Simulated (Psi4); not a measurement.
## Run report: BH$_{3}$O, frequency calculation

System: BH$_{3}$O, SMILES BO.
Method: BP86/6-311G**, RKS (Psi4 1.11).

The geometry was optimised with BP86/6-311G**.

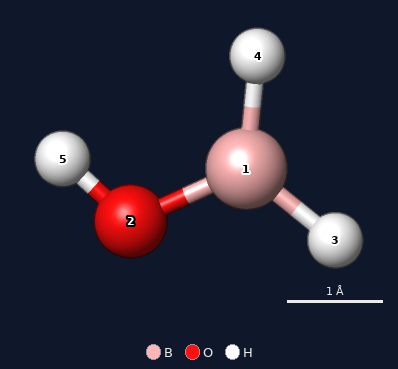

**Figure 1.** The structure (ball-and-stick view, seen at a tilt; atoms are numbered from 1 in the order of the input). Bond lengths as drawn: B–H 1.20 to 1.21 Å, B–O 1.36 Å and H–O 0.97 Å.

**Summary**

| quantity | value |
| --- | --- |
| outcome | converged |
| total energy | −101.931526 hartree |
| basis functions | 54 |
| HOMO | −7.45 eV |
| LUMO | −1.38 eV |
| dipole moment | 1.68 D |
| hardware | 1 thread of Intel Xeon (Granite Rapids), 192 GiB of memory available, shared host |
| wall time | 53 s |
| peak memory | 0.82 GiB |

**Input (run_ase.py)**
```python
import numpy as np
from ase.calculators.psi4 import Psi4
from ase.io import read
from ase.vibrations import Vibrations

mol = read('bh3o.xyz')
calc = Psi4(atoms=mol, method='bp86', basis='6-311G**', memory='1600MB', num_threads=1, charge=0, multiplicity=1, label='psi4-calc')
mol.calc = calc

vib = Vibrations(mol, delta=0.01)
vib.run()
vib.summary()
```

**File bh3o.xyz**
```
5
BH3O
B     -0.315396    -0.338683     0.053825
O      0.336110     0.814364     0.361265
H     -0.904580    -0.871864     0.955729
H     -0.292017    -0.786537    -1.067230
H      0.792769     1.200692    -0.405155
```

Run as:
```bash
python run_ase.py
```

**Output**
```
gradient() will perform analytic gradient computation.

   => Loading Basis Set <=

    Name: 6-311G**
    Role: ORBITAL
    Keyword: BASIS

         ---------------------------------------------------------
                                   SCF
                              RKS Reference
                        1 Threads,   1525 MiB Core
         ---------------------------------------------------------

  ==> Geometry <==

    Molecular point group: c1
    Full point group: C1

    Geometry (in Angstrom), charge = 0, multiplicity = 1:

       Center              X                  Y                   Z               Mass
    ------------   -----------------  -----------------  -----------------  -----------------
         B           -0.365242380435    -0.632935604867    -0.141340099307    11.009305360000
         O            0.286263619565     0.520111395133     0.166099900693    15.994914619570
         H           -0.954426380435    -1.166116604867     0.760563900693     1.007825032230
         H           -0.341863380435    -1.080789604867    -1.262395099307     1.007825032230
         H            0.742922619565     0.906439395133    -0.590320099307     1.007825032230

  Running in c1 symmetry.

  Rotational constants: A =      5.67553  B =      1.00848  C =      0.85632 [cm^-1]
  Rotational constants: A = 170148.24396  B =  30233.52066  C =  25671.90120 [MHz]
  Nuclear repulsion =   30.198106240671645

  Charge       = 0
  Multiplicity = 1
  Electrons    = 16
  Nalpha       = 8
  Nbeta        = 8

  ==> Algorithm <==

  SCF Algorithm Type is DF.
  DIIS enabled.
  MOM disabled.
  Fractional occupation disabled.
  Guess Type is SAD.
  Energy threshold   = 1.00e-08
  Density threshold  = 1.00e-08
  Integral threshold = 1.00e-12

  ==> Primary Basis <==

  Basis Set: 6-311G**
    Blend: 6-311G**
    Number of shells: 28
    Number of basis functions: 54
    Number of Cartesian functions: 56
    Spherical Harmonics?: true
    Max angular momentum: 2

  ==> DFT Potential <==

   => LibXC <=

    Version 7.1.2

   => Composite Functional: BP86 <=

    BP86 GGA Exchange-Correlation Functional

    Deriv               =              1
    GGA                 =           TRUE
    Meta                =          FALSE

    Exchange Hybrid     =          FALSE
    MP2 Hybrid          =          FALSE

   => Exchange Functionals <=

    1.0000     XC_GGA_X_B88

   => Correlation Functionals <=

    1.0000     XC_GGA_C_P86

   => LibXC Density Thresholds  <==

    XC_GGA_C_P86:  1.00E-15
    XC_GGA_X_B88:  1.00E-15

   => Molecular Quadrature <=

    Radial Scheme          =       TREUTLER
    Pruning Scheme         =           NONE
    Nuclear Scheme         =       TREUTLER

    Blocking Scheme        =         OCTREE
    BS radius alpha        =              1
    Pruning alpha          =              1
    Radial Points          =             75
    Spherical Points       =            302
    Total Points           =         109193
    Total Blocks           =            873
    Max Points             =            256
    Max Functions          =             54
    Weights Tolerance      =       1.00E-15

   => Loading Basis Set <=

    Name: (6-311G** AUX)
    Role: JKFIT
    Keyword: DF_BASIS_SCF

  ==> Integral Setup <==

  DFHelper Memory: AOs need 0.006 GiB; user supplied 0.961 GiB.
  SCF_SUBTYPE=INCORE selected. In-core MEM_DF algorithm will be used.
  Using in-core AOs.

  ==> MemDFJK: Density-Fitted J/K Matrices <==

    J tasked:                   Yes
    K tasked:                    No
    wK tasked:                   No
    Memory [MiB]:               983
    Algorithm:                 Core
    Schwarz Cutoff:           1E-12
    Mask sparsity (%):       0.0000
    Fitting Condition:        1E-10

   => Auxiliary Basis Set <=

  Basis Set: (6-311G** AUX)
    Blend: CC-PVTZ-JKFIT
    Number of shells: 80
    Number of basis functions: 248
    Number of Cartesian functions: 297
    Spherical Harmonics?: true
    Max angular momentum: 4

  Cached 100.0% of DFT collocation blocks in 0.157 [GiB].

  Minimum eigenvalue in the overlap matrix is 8.4221165561E-03.
  Reciprocal condition number of the overlap matrix is 1.6830666407E-03.
    Using symmetric orthogonalization.

  ==> Pre-Iterations <==

  SCF Guess: Superposition of Atomic Densities via on-the-fly atomic UHF (no occupation information).

   -------------------------
    Irrep   Nso     Nmo
   -------------------------
     A         54      54
   -------------------------
    Total      54      54
   -------------------------

  ==> Iterations <==

                           Total Energy        Delta E     RMS |[F,P]|

   @DF-RKS iter SAD:  -101.41624224770663   -1.01416e+02   0.00000e+00
   @DF-RKS iter   1:  -101.73598772184133   -3.19745e-01   1.29431e-02 DIIS/ADIIS
   @DF-RKS iter   2:  -101.18365482999049    5.52333e-01   2.49479e-02 DIIS/ADIIS
   @DF-RKS iter   3:  -101.91204189202533   -7.28387e-01   3.30650e-03 DIIS/ADIIS
   @DF-RKS iter   4:  -101.92982948053518   -1.77876e-02   1.02558e-03 DIIS/ADIIS
   @DF-RKS iter   5:  -101.93143748980711   -1.60801e-03   1.46106e-04 DIIS/ADIIS
   @DF-RKS iter   6:  -101.93147071878029   -3.32290e-05   2.20053e-05 DIIS
   @DF-RKS iter   7:  -101.93147124682169   -5.28041e-07   2.07953e-06 DIIS
   @DF-RKS iter   8:  -101.93147125425025   -7.42857e-09   4.30549e-07 DIIS
   @DF-RKS iter   9:  -101.93147125464483   -3.94579e-10   5.46245e-08 DIIS
   @DF-RKS iter  10:  -101.93147125464908   -4.24905e-12   9.08116e-09 DIIS
  Energy and wave function converged.

  ==> Post-Iterations <==

   Electrons on quadrature grid:
      Ntotal   =   15.9999972017 ; deviation = -2.798e-06

    Orbital Energies [Eh]
    ---------------------

    Doubly Occupied:

       1A    -18.795401     2A     -6.534795     3A     -0.957333
       4A     -0.524974     5A     -0.411457     6A     -0.356068
       7A     -0.332359     8A     -0.273830

    Virtual:

       9A     -0.050733    10A      0.013500    11A      0.088081
      12A      0.123350    13A      0.155723    14A      0.230718
      15A      0.261566    16A      0.268702    17A      0.336227
      18A      0.437289    19A      0.485171    20A      0.491694
      21A      0.699301    22A      0.730033    23A      0.735664
      24A      0.853684    25A      0.869076    26A      0.983111
      27A      1.046130    28A      1.151595    29A      1.185642
      30A      1.304314    31A      1.386289    32A      1.507530
      33A      1.629867    34A      1.688137    35A      1.749547
      36A      1.834332    37A      1.855382    38A      1.931761
      39A      1.998289    40A      2.308657    41A      2.386690
      42A      2.442485    43A      2.587924    44A      2.661095
      45A      2.935194    46A      3.019287    47A      3.184094
      48A      3.347177    49A      3.657780    50A      4.640704
      51A      5.005625    52A      5.371388    53A     14.345716
      54A     49.392278

    Final Occupation by Irrep:
              A
    DOCC [     8 ]
    NA   [     8 ]
    NB   [     8 ]

  @DF-RKS Final Energy:  -101.93147125464908

   => Energetics <=

    Nuclear Repulsion Energy =             30.1981062406716454
    One-Electron Energy =                -198.0059649265429869
    Two-Electron Energy =                  79.6492633530911860
    DFT Exchange-Correlation Energy =     -13.7728759218689270
    Empirical Dispersion Energy =           0.0000000000000000
    VV10 Nonlocal Energy =                  0.0000000000000000
    Total Energy =                       -101.9314712546490824

Computation Completed

Properties will be evaluated at   0.000000,   0.000000,   0.000000 [a0]

Properties computed using the SCF density matrix

 Multipole Moments:

 ------------------------------------------------------------------------------------
     Multipole            Electronic (a.u.)      Nuclear  (a.u.)        Total (a.u.)
 ------------------------------------------------------------------------------------

 L = 1.  Multiply by 2.5417464519 to convert [e a0] to [Debye]
 Dipole X            :          0.4899820           -0.1690740            0.3209080
 Dipole Y            :          0.9353400           -0.6505452            0.2847948
 Dipole Z            :          0.3870969           -0.8882707           -0.5011737
 Magnitude           :                                                    0.6597463

 ------------------------------------------------------------------------------------

	total time  =          2 seconds =       0.03 minutes

         ------------------------------------------------------------
                                   SCF GRAD
         ------------------------------------------------------------

  ==> Geometry <==

    Molecular point group: c1
    Full point group: C1

    Geometry (in Angstrom), charge = 0, multiplicity = 1:

       Center              X                  Y                   Z               Mass
    ------------   -----------------  -----------------  -----------------  -----------------
         B           -0.365242380435    -0.632935604867    -0.141340099307    11.009305360000
         O            0.286263619565     0.520111395133     0.166099900693    15.994914619570
         H           -0.954426380435    -1.166116604867     0.760563900693     1.007825032230
         H           -0.341863380435    -1.080789604867    -1.262395099307     1.007825032230
         H            0.742922619565     0.906439395133    -0.590320099307     1.007825032230

  Nuclear repulsion =   30.198106240671645

  ==> Basis Set <==

  Basis Set: 6-311G**
    Blend: 6-311G**
    Number of shells: 28
    Number of basis functions: 54
    Number of Cartesian functions: 56
    Spherical Harmonics?: true
    Max angular momentum: 2

  ==> DFJKGrad: Density-Fitted SCF Gradients <==

    Gradient:                    1
    J tasked:                  Yes
    K tasked:                   No
    wK tasked:                  No
    Integrals threads:           1
    Memory [MiB]:             1144
    Schwarz Cutoff:          1E-12
    Fitting Condition:       1E-10

   => Auxiliary Basis Set <=

  Basis Set: (6-311G** AUX)
    Blend: CC-PVTZ-JKFIT
    Number of shells: 80
    Number of basis functions: 248
    Number of Cartesian functions: 297
    Spherical Harmonics?: true
    Max angular momentum: 4

  ==> DFT Potential <==

   => LibXC <=

    Version 7.1.2

   => Composite Functional: BP86 <=

    BP86 GGA Exchange-Correlation Functional

    Deriv               =              1
    GGA                 =           TRUE
    Meta                =          FALSE

    Exchange Hybrid     =          FALSE
    MP2 Hybrid          =          FALSE

   => Exchange Functionals <=

    1.0000     XC_GGA_X_B88

   => Correlation Functionals <=

    1.0000     XC_GGA_C_P86

   => LibXC Density Thresholds  <==

    XC_GGA_C_P86:  1.00E-15
    XC_GGA_X_B88:  1.00E-15

   => Molecular Quadrature <=

    Radial Scheme          =       TREUTLER
    Pruning Scheme         =           NONE
    Nuclear Scheme         =       TREUTLER

    Blocking Scheme        =         OCTREE
    BS radius alpha        =              1
    Pruning alpha          =              1
    Radial Points          =             75
    Spherical Points       =            302
    Total Points           =         109193
    Total Blocks           =            873
    Max Points             =            256
    Max Functions          =             54
    Weights Tolerance      =       1.00E-15

  -Total Gradient:
     Atom            X                  Y                   Z
    ------   -----------------  -----------------  -----------------
       1       -0.000126156174    -0.000147128716     0.000071428327
       2        0.003559363722     0.002976143377    -0.006141646758
       3       -0.000036408357    -0.000079795980     0.000040223241
       4        0.000034138134     0.000102870444     0.000084431839
       5       -0.003445309629    -0.002869164426     0.005958603125

	total time  =          0 seconds =       0.00 minutes
```

**Standard output**
```
---------------------
  #    meV     cm^-1
---------------------
  0    3.0i     24.2i
  1    1.7i     14.1i
  2    0.1       0.4
  3    0.1       0.8
  4    0.3       2.5
  5    1.4      11.2
  6   98.2     792.0
  7  107.9     870.3
  8  128.0    1032.1
  9  142.6    1149.8
 10  143.3    1155.6
 11  165.6    1335.8
 12  308.5    2488.5
 13  321.0    2588.7
 14  460.8    3716.9
---------------------
Zero-point energy: 0.939 eV
```

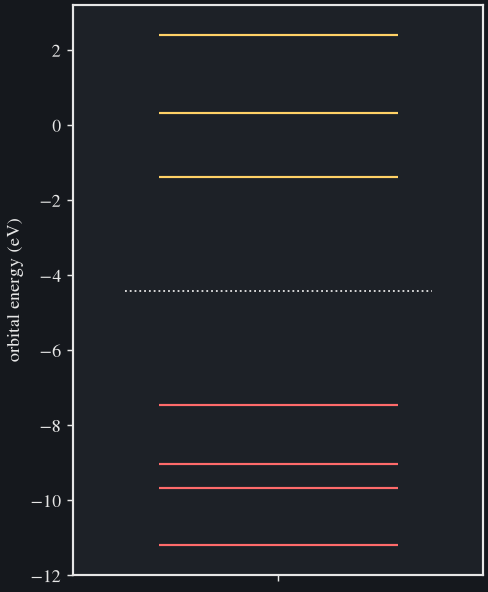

**Figure 2.** Orbital energies near the frontier; the dotted line parts filled from empty levels, and levels within 0.02 eV of each other stand side by side. Highest filled −7.45 eV, lowest empty −1.38 eV, 6.07 eV apart.
